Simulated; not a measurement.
# Ta(100) with 4 layers of random Ta-Os, 2x2: scattering by chemical disorder, part 2 of 2

Wanted: resistance against the alloy's length, first Ta(100) with 4 layers of random Ta-Os, 2x2.

unnamed code; plane-wave DFT, PBE, PAW files; ballistic transport by layer matching (Landauer), zero bias; PAW set soft_1.

So far. Step 2 (With 4 alloy layers): Over the solved energies the transmission per spin lies between 6.45 and 6.97, out of 10.2 channels of the lead on average (up to 10.5).

## Step 3: With 8 alloy layers

System of this step: Ta(100) with 8 layers of random Ta-Os, 2x2. The cell holds 72 atoms: 68 Ta and 4 Os. Cell: a = 6.605 Å, b = 6.605 Å, c = 29.723 Å, α = 90.0°, β = 90.0°, γ = 90.0°. It derives from Ta. Regions: lead, 40 atoms (40 Ta); scattering region, 32 atoms (28 Ta and 4 Os). The structure is stacked along c, and the current runs across the ab planes.

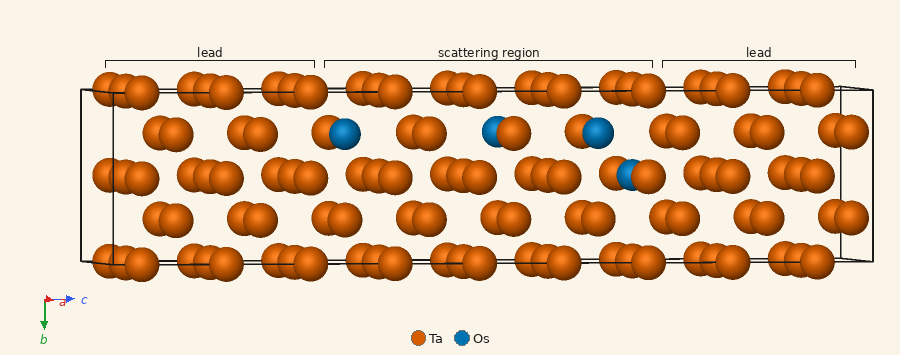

The cell of this step (tantalum orange, osmium blue). Some periodic images of atoms are drawn too.

The input, input.yaml:

```yaml
crystal:
  lattice:
    - [6.60512, 0.0, 0.0]
    - [0.0, 6.60512, 0.0]
    - [0.0, 0.0, 29.72304]
  atoms:
    - { symbol: Ta, position: [0.0, 0.0, 0.0277777778] }
    - { symbol: Ta, position: [0.0, 0.5, 0.0277777778] }
    - { symbol: Ta, position: [0.5, 0.0, 0.0277777778] }
    - { symbol: Ta, position: [0.5, 0.5, 0.0277777778] }
    - { symbol: Ta, position: [0.25, 0.25, 0.0833333333] }
    - { symbol: Ta, position: [0.25, 0.75, 0.0833333333] }
    - { symbol: Ta, position: [0.75, 0.25, 0.0833333333] }
    - { symbol: Ta, position: [0.75, 0.75, 0.0833333333] }
    - { symbol: Ta, position: [0.0, 0.0, 0.1388888889] }
    - { symbol: Ta, position: [0.0, 0.5, 0.1388888889] }
    - { symbol: Ta, position: [0.5, 0.0, 0.1388888889] }
    - { symbol: Ta, position: [0.5, 0.5, 0.1388888889] }
    - { symbol: Ta, position: [0.25, 0.25, 0.1944444444] }
    - { symbol: Ta, position: [0.25, 0.75, 0.1944444444] }
    - { symbol: Ta, position: [0.75, 0.25, 0.1944444444] }
    - { symbol: Ta, position: [0.75, 0.75, 0.1944444444] }
    - { symbol: Ta, position: [0.0, 0.0, 0.25] }
    - { symbol: Ta, position: [0.0, 0.5, 0.25] }
    - { symbol: Ta, position: [0.5, 0.0, 0.25] }
    - { symbol: Ta, position: [0.5, 0.5, 0.25] }
    - { symbol: Ta, position: [0.25, 0.25, 0.3055555556] }
    - { symbol: Ta, position: [0.25, 0.75, 0.3055555556] }
    - { symbol: Os, position: [0.75, 0.25, 0.3055555556] }
    - { symbol: Ta, position: [0.75, 0.75, 0.3055555556] }
    - { symbol: Ta, position: [0.0, 0.0, 0.3611111111] }
    - { symbol: Ta, position: [0.0, 0.5, 0.3611111111] }
    - { symbol: Ta, position: [0.5, 0.0, 0.3611111111] }
    - { symbol: Ta, position: [0.5, 0.5, 0.3611111111] }
    - { symbol: Ta, position: [0.25, 0.25, 0.4166666667] }
    - { symbol: Ta, position: [0.25, 0.75, 0.4166666667] }
    - { symbol: Ta, position: [0.75, 0.25, 0.4166666667] }
    - { symbol: Ta, position: [0.75, 0.75, 0.4166666667] }
    - { symbol: Ta, position: [0.0, 0.0, 0.4722222222] }
    - { symbol: Ta, position: [0.0, 0.5, 0.4722222222] }
    - { symbol: Ta, position: [0.5, 0.0, 0.4722222222] }
    - { symbol: Ta, position: [0.5, 0.5, 0.4722222222] }
    - { symbol: Os, position: [0.25, 0.25, 0.5277777778] }
    - { symbol: Ta, position: [0.25, 0.75, 0.5277777778] }
    - { symbol: Ta, position: [0.75, 0.25, 0.5277777778] }
    - { symbol: Ta, position: [0.75, 0.75, 0.5277777778] }
    - { symbol: Ta, position: [0.0, 0.0, 0.5833333333] }
    - { symbol: Ta, position: [0.0, 0.5, 0.5833333333] }
    - { symbol: Ta, position: [0.5, 0.0, 0.5833333333] }
    - { symbol: Ta, position: [0.5, 0.5, 0.5833333333] }
    - { symbol: Ta, position: [0.25, 0.25, 0.6388888889] }
    - { symbol: Ta, position: [0.25, 0.75, 0.6388888889] }
    - { symbol: Os, position: [0.75, 0.25, 0.6388888889] }
    - { symbol: Ta, position: [0.75, 0.75, 0.6388888889] }
    - { symbol: Ta, position: [0.0, 0.0, 0.6944444444] }
    - { symbol: Ta, position: [0.0, 0.5, 0.6944444444] }
    - { symbol: Ta, position: [0.5, 0.0, 0.6944444444] }
    - { symbol: Os, position: [0.5, 0.5, 0.6944444444] }
    - { symbol: Ta, position: [0.25, 0.25, 0.75] }
    - { symbol: Ta, position: [0.25, 0.75, 0.75] }
    - { symbol: Ta, position: [0.75, 0.25, 0.75] }
    - { symbol: Ta, position: [0.75, 0.75, 0.75] }
    - { symbol: Ta, position: [0.0, 0.0, 0.8055555556] }
    - { symbol: Ta, position: [0.0, 0.5, 0.8055555556] }
    - { symbol: Ta, position: [0.5, 0.0, 0.8055555556] }
    - { symbol: Ta, position: [0.5, 0.5, 0.8055555556] }
    - { symbol: Ta, position: [0.25, 0.25, 0.8611111111] }
    - { symbol: Ta, position: [0.25, 0.75, 0.8611111111] }
    - { symbol: Ta, position: [0.75, 0.25, 0.8611111111] }
    - { symbol: Ta, position: [0.75, 0.75, 0.8611111111] }
    - { symbol: Ta, position: [0.0, 0.0, 0.9166666667] }
    - { symbol: Ta, position: [0.0, 0.5, 0.9166666667] }
    - { symbol: Ta, position: [0.5, 0.0, 0.9166666667] }
    - { symbol: Ta, position: [0.5, 0.5, 0.9166666667] }
    - { symbol: Ta, position: [0.25, 0.25, 0.9722222222] }
    - { symbol: Ta, position: [0.25, 0.75, 0.9722222222] }
    - { symbol: Ta, position: [0.75, 0.25, 0.9722222222] }
    - { symbol: Ta, position: [0.75, 0.75, 0.9722222222] }
kpoints:
  mp_grid: { grid: [4, 4, 1] }
hamiltonian:
  xc: pbe
  pseudopotentials: { kind: paw, paw: { folder: soft_1 } }
scf:
  occupations: { method: fermi_dirac, width: 0.1 }
output:
  transmission: { leads: [[0, 4]], kmesh: [8, 8], e_range: [-0.05, 0.05], de: 0.05 }
  write_potential: true
  write_density: true
  volumetric_format: npy
```

Started as:

```
dft run input.yaml --threads 4 --pin off --max-ram 15360MiB --backend cpu --events-out ev --progress --plain --runs-dir out
```

Numbers of over 12 decimals in the logs are rounded to 6 here.

The log of the run:

```text
[...]
Crystal: 72 atoms, lattice volume = 1296.745 Å³
Basis set: ecut = 420 eV, 25307 PW (Γ)
Bands: 569, of which v1, the nominal top of the filled ones, is band 474 counted from 1 (473 counted from 0)
Symmetry: 1 space group operations
[...]
k-points: 10 of 16 (time reversal used)
[...]
SCF iter   1: F=—  HF=-721073.013009 eV  |F-HF|=—  |Δ(HF+E_count)|=         —  Δρ=1.17e-1  dr2=1.83e3  ethr=3.10e-3  ⟨swp⟩=6.6  Hψ=19746  notcnv=0
[...]
SCF iter  10: F=-721008.866171 eV  HF=-721008.866171 eV  |F-HF|=9.43e-9  |Δ(HF+E_count)|=   1.07e-7  Δρ=5.04e-7  dr2=1.08e-8  ethr=1.05e-11  ⟨swp⟩=13.6  Hψ=23145  notcnv=0
SCF 1 converged in 10 iterations: F = -721008.866171 eV  dr2 = 1.08e-8
[...]
transmission: 189 of 1836 steps passed
transmission: 369 of 1836 steps passed
[...]
transmission: 1836 of 1836 steps passed
SCF converged after 10 iterations
Free energy (F): -721008.866171 eV
[...]
Internal energy: -721006.125269 eV  (E = F + TS)
E sigma→0 (E₀):  -721007.495720 eV
Entropy (-TS):   -2.740902 eV (-38.068 meV/atom)
Fermi energy:    18.568801 eV
[...]
--- Band table (eV; the first three rows and the last of 10) ---
  k-point 0: bands = [... 470 lower, 19.1655, 19.2019, 19.2048, 19.2310, 19.2314, 19.2640, 19.2643, 19.2745, ... 91 higher]
  k-point 1: bands = [... 470 lower, 18.8167, 18.8621, 18.8754, 18.9012, 18.9108, 18.9336, 18.9441, 18.9876, ... 91 higher]
  k-point 2: bands = [... 470 lower, 18.4528, 18.4704, 18.4940, 18.5254, 18.5376, 18.5543, 18.5819, 18.6188, ... 91 higher]
  k-point 9: bands = [... 470 lower, 17.9277, 17.9313, 17.9395, 17.9517, 17.9532, 17.9616, 17.9733, 17.9768, ... 91 higher]
--- Transmission ---
  basis      : 377 plane waves across, 54 finite elements along
  points     : 34, standing for a mesh of 8 x 8
[...]
channels       : 1.042188e1 a spin
[...]
junction   : crystal 0 to crystal 0, 0.70 to 28.77 Å
    transmission   : 5.372482e0 a spin
[...]
```

It took 27 min on 4 threads of Arm Neoverse V1, shared host; peak memory 8.4 GiB; 1.5 h of CPU time.

Numbers from this step:

- free energy: -721008.8662 eV
- energy at zero smearing: -721007.4957 eV
- Fermi energy: 18.57 eV
- transmission per spin nearest the Fermi level: 5.372
- open channels per spin nearest the Fermi level: 10.42
- step of the lead's potential: 13.1 meV

Per spin. Transmission, zone mean against energy, zero at the Fermi level:

| energy (eV) | transmission, zone mean |
| --- | --- |
| -0.0500 | 5.50 |
| 0.0000 | 5.37 |
| 0.0500 | 5.19 |

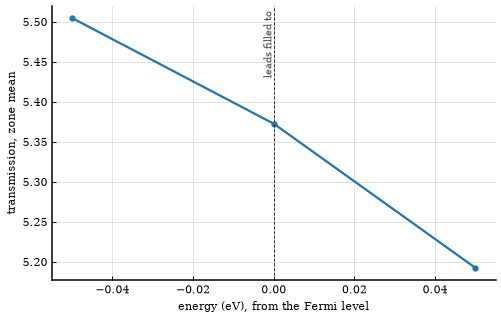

Transmission, zone mean against energy.

Over the solved energies the transmission per spin lies between 5.19 and 5.50, out of 10.2 channels of the lead on average (up to 10.4).

## Step 4: With 12 alloy layers

System of this step: Ta(100) with 12 layers of random Ta-Os, 2x2. The cell holds 88 atoms: 82 Ta and 6 Os. Its edges and angles: a = 6.605 Å, b = 6.605 Å, c = 36.328 Å, α = 90.0°, β = 90.0°, γ = 90.0°. It derives from Ta. Regions: lead, 40 atoms (40 Ta); scattering region, 48 atoms (42 Ta and 6 Os). The structure is stacked along c, and the current runs across the ab planes.

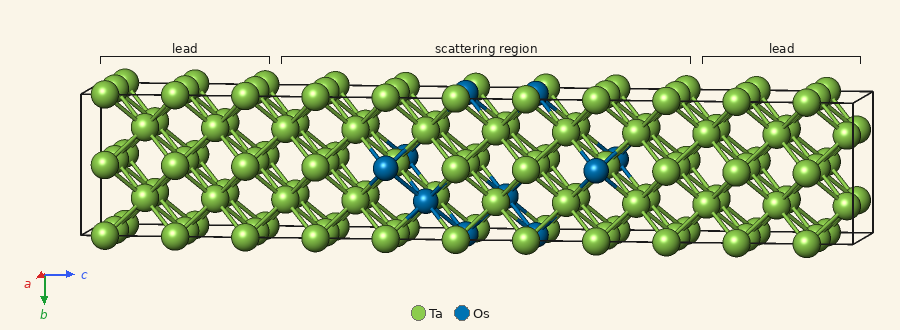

The cell of this step (tantalum green, osmium blue). Some periodic images of atoms are drawn too.

The input, input.yaml:

```yaml
crystal:
  lattice:
    - [6.60512, 0.0, 0.0]
    - [0.0, 6.60512, 0.0]
    - [0.0, 0.0, 36.32816]
  atoms:
    - { symbol: Ta, position: [0.0, 0.0, 0.0227272727] }
    - { symbol: Ta, position: [0.0, 0.5, 0.0227272727] }
    - { symbol: Ta, position: [0.5, 0.0, 0.0227272727] }
    - { symbol: Ta, position: [0.5, 0.5, 0.0227272727] }
    - { symbol: Ta, position: [0.25, 0.25, 0.0681818182] }
    - { symbol: Ta, position: [0.25, 0.75, 0.0681818182] }
    - { symbol: Ta, position: [0.75, 0.25, 0.0681818182] }
    - { symbol: Ta, position: [0.75, 0.75, 0.0681818182] }
    - { symbol: Ta, position: [0.0, 0.0, 0.1136363636] }
    - { symbol: Ta, position: [0.0, 0.5, 0.1136363636] }
    - { symbol: Ta, position: [0.5, 0.0, 0.1136363636] }
    - { symbol: Ta, position: [0.5, 0.5, 0.1136363636] }
    - { symbol: Ta, position: [0.25, 0.25, 0.1590909091] }
    - { symbol: Ta, position: [0.25, 0.75, 0.1590909091] }
    - { symbol: Ta, position: [0.75, 0.25, 0.1590909091] }
    - { symbol: Ta, position: [0.75, 0.75, 0.1590909091] }
    - { symbol: Ta, position: [0.0, 0.0, 0.2045454545] }
    - { symbol: Ta, position: [0.0, 0.5, 0.2045454545] }
    - { symbol: Ta, position: [0.5, 0.0, 0.2045454545] }
    - { symbol: Ta, position: [0.5, 0.5, 0.2045454545] }
    - { symbol: Ta, position: [0.25, 0.25, 0.25] }
    - { symbol: Ta, position: [0.25, 0.75, 0.25] }
    - { symbol: Ta, position: [0.75, 0.25, 0.25] }
    - { symbol: Ta, position: [0.75, 0.75, 0.25] }
    - { symbol: Ta, position: [0.0, 0.0, 0.2954545455] }
    - { symbol: Ta, position: [0.0, 0.5, 0.2954545455] }
    - { symbol: Ta, position: [0.5, 0.0, 0.2954545455] }
    - { symbol: Ta, position: [0.5, 0.5, 0.2954545455] }
    - { symbol: Ta, position: [0.25, 0.25, 0.3409090909] }
    - { symbol: Ta, position: [0.25, 0.75, 0.3409090909] }
    - { symbol: Ta, position: [0.75, 0.25, 0.3409090909] }
    - { symbol: Ta, position: [0.75, 0.75, 0.3409090909] }
    - { symbol: Ta, position: [0.0, 0.0, 0.3863636364] }
    - { symbol: Os, position: [0.0, 0.5, 0.3863636364] }
    - { symbol: Ta, position: [0.5, 0.0, 0.3863636364] }
    - { symbol: Ta, position: [0.5, 0.5, 0.3863636364] }
    - { symbol: Ta, position: [0.25, 0.25, 0.4318181818] }
    - { symbol: Ta, position: [0.25, 0.75, 0.4318181818] }
    - { symbol: Ta, position: [0.75, 0.25, 0.4318181818] }
    - { symbol: Os, position: [0.75, 0.75, 0.4318181818] }
    - { symbol: Ta, position: [0.0, 0.0, 0.4772727273] }
    - { symbol: Ta, position: [0.0, 0.5, 0.4772727273] }
    - { symbol: Os, position: [0.5, 0.0, 0.4772727273] }
    - { symbol: Ta, position: [0.5, 0.5, 0.4772727273] }
    - { symbol: Ta, position: [0.25, 0.25, 0.5227272727] }
    - { symbol: Os, position: [0.25, 0.75, 0.5227272727] }
    - { symbol: Ta, position: [0.75, 0.25, 0.5227272727] }
    - { symbol: Ta, position: [0.75, 0.75, 0.5227272727] }
    - { symbol: Ta, position: [0.0, 0.0, 0.5681818182] }
    - { symbol: Ta, position: [0.0, 0.5, 0.5681818182] }
    - { symbol: Os, position: [0.5, 0.0, 0.5681818182] }
    - { symbol: Ta, position: [0.5, 0.5, 0.5681818182] }
    - { symbol: Ta, position: [0.25, 0.25, 0.6136363636] }
    - { symbol: Ta, position: [0.25, 0.75, 0.6136363636] }
    - { symbol: Ta, position: [0.75, 0.25, 0.6136363636] }
    - { symbol: Ta, position: [0.75, 0.75, 0.6136363636] }
    - { symbol: Ta, position: [0.0, 0.0, 0.6590909091] }
    - { symbol: Os, position: [0.0, 0.5, 0.6590909091] }
    - { symbol: Ta, position: [0.5, 0.0, 0.6590909091] }
    - { symbol: Ta, position: [0.5, 0.5, 0.6590909091] }
    - { symbol: Ta, position: [0.25, 0.25, 0.7045454545] }
    - { symbol: Ta, position: [0.25, 0.75, 0.7045454545] }
    - { symbol: Ta, position: [0.75, 0.25, 0.7045454545] }
    - { symbol: Ta, position: [0.75, 0.75, 0.7045454545] }
    - { symbol: Ta, position: [0.0, 0.0, 0.75] }
    - { symbol: Ta, position: [0.0, 0.5, 0.75] }
    - { symbol: Ta, position: [0.5, 0.0, 0.75] }
    - { symbol: Ta, position: [0.5, 0.5, 0.75] }
    - { symbol: Ta, position: [0.25, 0.25, 0.7954545455] }
    - { symbol: Ta, position: [0.25, 0.75, 0.7954545455] }
    - { symbol: Ta, position: [0.75, 0.25, 0.7954545455] }
    - { symbol: Ta, position: [0.75, 0.75, 0.7954545455] }
    - { symbol: Ta, position: [0.0, 0.0, 0.8409090909] }
    - { symbol: Ta, position: [0.0, 0.5, 0.8409090909] }
    - { symbol: Ta, position: [0.5, 0.0, 0.8409090909] }
    - { symbol: Ta, position: [0.5, 0.5, 0.8409090909] }
    - { symbol: Ta, position: [0.25, 0.25, 0.8863636364] }
    - { symbol: Ta, position: [0.25, 0.75, 0.8863636364] }
    - { symbol: Ta, position: [0.75, 0.25, 0.8863636364] }
    - { symbol: Ta, position: [0.75, 0.75, 0.8863636364] }
    - { symbol: Ta, position: [0.0, 0.0, 0.9318181818] }
    - { symbol: Ta, position: [0.0, 0.5, 0.9318181818] }
    - { symbol: Ta, position: [0.5, 0.0, 0.9318181818] }
    - { symbol: Ta, position: [0.5, 0.5, 0.9318181818] }
    - { symbol: Ta, position: [0.25, 0.25, 0.9772727273] }
    - { symbol: Ta, position: [0.25, 0.75, 0.9772727273] }
    - { symbol: Ta, position: [0.75, 0.25, 0.9772727273] }
    - { symbol: Ta, position: [0.75, 0.75, 0.9772727273] }
kpoints:
  mp_grid: { grid: [4, 4, 1] }
hamiltonian:
  xc: pbe
  pseudopotentials: { kind: paw, paw: { folder: soft_1 } }
scf:
  occupations: { method: fermi_dirac, width: 0.1 }
output:
  transmission: { leads: [[0, 4]], kmesh: [8, 8], e_range: [-0.05, 0.05], de: 0.05 }
  write_potential: true
  write_density: true
  volumetric_format: npy
```

The log of the run:

```text
[...]
Crystal: 88 atoms, lattice volume = 1584.911 Å³
Basis set: ecut = 420 eV, 30897 PW (Γ)
Bands: 698, of which v1, the nominal top of the filled ones, is band 581 counted from 1 (580 counted from 0)
Symmetry: 1 space group operations
[...]
k-points: 10 of 16 (time reversal used)
[...]
SCF iter   1: F=—  HF=-882935.119213 eV  |F-HF|=—  |Δ(HF+E_count)|=         —  Δρ=1.26e-1  dr2=5.08e3  ethr=3.10e-3  ⟨swp⟩=6.6  Hψ=24199  notcnv=0  defer=37
[...]
SCF iter  11: F=-882846.793631 eV  HF=-882846.793631 eV  |F-HF|=2.10e-9  |Δ(HF+E_count)|=   1.16e-9  Δρ=1.90e-7  dr2=2.18e-9  ethr=3.91e-12  ⟨swp⟩=1.0  Hψ=16485  notcnv=0
SCF 1 converged in 11 iterations: F = -882846.793631 eV  dr2 = 2.18e-9
[...]
transmission: 228 of 2278 steps passed
transmission: 456 of 2278 steps passed
[...]
transmission: 2278 of 2278 steps passed
SCF converged after 11 iterations
Free energy (F): -882846.793631 eV
[...]
Internal energy: -882843.528053 eV  (E = F + TS)
E sigma→0 (E₀):  -882845.160842 eV
Entropy (-TS):   -3.265577 eV (-37.109 meV/atom)
Fermi energy:    18.600743 eV
[...]
--- Band table (eV; the first three rows and the last of 10) ---
  k-point 0: bands = [... 577 lower, 19.2405, 19.2428, 19.2443, 19.2517, 19.2534, 19.2561, 19.2690, 19.2822, ... 113 higher]
  k-point 1: bands = [... 577 lower, 18.8517, 18.8973, 18.9062, 18.9137, 18.9324, 18.9566, 18.9674, 18.9805, ... 113 higher]
  k-point 2: bands = [... 577 lower, 18.4617, 18.4945, 18.5117, 18.5194, 18.5270, 18.5569, 18.5809, 18.5843, ... 113 higher]
  k-point 9: bands = [... 577 lower, 17.9025, 17.9236, 17.9278, 17.9651, 17.9811, 17.9950, 17.9950, 18.0045, ... 113 higher]
--- Transmission ---
  basis      : 377 plane waves across, 67 finite elements along
  points     : 34, standing for a mesh of 8 x 8
[...]
channels       : 1.048438e1 a spin
[...]
junction   : crystal 0 to crystal 0, 0.95 to 35.63 Å
    transmission   : 4.199465e0 a spin
[...]
```

Wall time 40 min (4 threads); peak memory 8.9 GiB; 2.4 h of CPU time.

This step gave:

| Property | Result |
| --- | --- |
| free energy | -882846.7936 eV |
| energy at zero smearing | -882845.1608 eV |
| Fermi energy | 18.60 eV |
| transmission per spin nearest the Fermi level | 4.199 |
| open channels per spin nearest the Fermi level | 10.48 |
| step of the lead's potential | 0.8 meV |

Per spin. The transmission, zone mean by energy, zero at the Fermi level:

| energy (eV) | transmission, zone mean |
| --- | --- |
| -0.0500 | 4.29 |
| 0.0000 | 4.20 |
| 0.0500 | 4.06 |

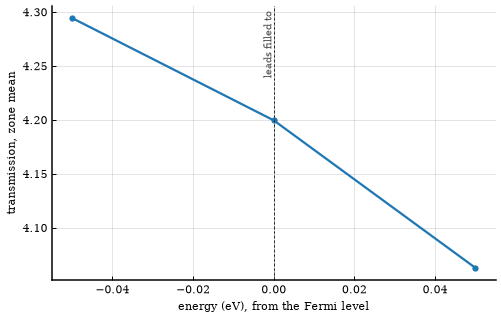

Transmission, zone mean against energy.

Over the solved energies the transmission per spin lies between 4.06 and 4.29, out of 10.2 channels of the lead on average (up to 10.5).

## Step 5: The fit

This step: plane-wave DFT, PBE, PAW files; ballistic transport by layer matching (Landauer), zero bias; residual resistivity from the slope of the area resistance, atoms on the host's lattice; PAW set soft_1.

Numbers from this step:

| Item | Value |
| --- | --- |
| resistivity | 38.39 µΩ cm |
| intercept | 0.01946 fΩ m² |
| scatter about the fit | 0.01964 fΩ m² |

Resistance, by row:

| run | length (Å) | T | channels N | RA (fΩ m²) |
| --- | --- | --- | --- | --- |
| n4 | 6.605 | 6.718 | 10.21 | 0.2869 |
| n8 | 13.21 | 5.356 | 10.19 | 0.4988 |
| n12 | 19.82 | 4.186 | 10.21 | 0.794 |

Area resistance against length of the alloy:

| length of the alloy (Å) | area resistance (fΩ m²) |
| --- | --- |
| 6.61 | 0.287 |
| 13.21 | 0.499 |
| 19.82 | 0.794 |

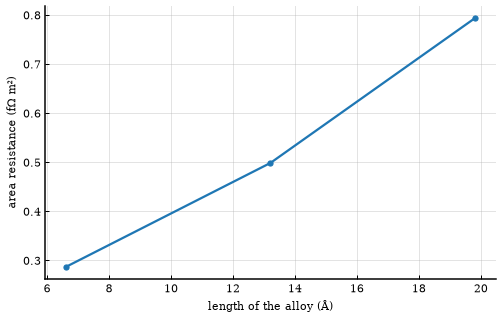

Area resistance against length of the alloy.

The area resistance goes from 0.29 to 0.79 fΩ m² between 6.6 and 19.8 Å, a slope of 38 µΩ cm.

By hand from the end points: (0.7940 − 0.2869) fΩ m² / (19.82 − 6.61) Å = 38 µΩ cm, since 1 fΩ m² per Å is 1000 µΩ cm.

## Step 6: What came out

| Quantity | Value |
| --- | --- |
| resistivity from the slope | 38.4 µΩ cm |
| area resistance over 6.61 Å | 0.287 fΩ m² |
| area resistance over 13.2 Å | 0.499 fΩ m² |
| area resistance over 19.8 Å | 0.794 fΩ m² |

**Reading.** The slope gives 38 µΩ cm. The points scatter by 0.020 fΩ m² about the line, with one random draw a length in a 2x2 cell, so the slope is a rough value. Read with a model of isotropic scattering on a spherical Fermi surface and the lead's 1.8×10¹⁵ S/m², this slope means a mean free path near 11 Å; over these lengths the model's slope is within 3 % of its bulk resistivity. The draw over the shortest length came out nearly ordered, with 32 symmetry operations, so that point is a poor sample of a random alloy. The atoms sit on the host's lattice, so scattering by size misfit is left out. Spin-orbit coupling is left out, which matters for Os and Ta.

[Logs are printed without paths, hosts, clocks, repeated set-up lines and the standing remarks that a program may print on its own settings, such as how far it seeks lower states.]

[Hosts, paths, dates, database ids (printed as entryN), source tags and the programs' standing remarks are cut or masked in the printed files.]
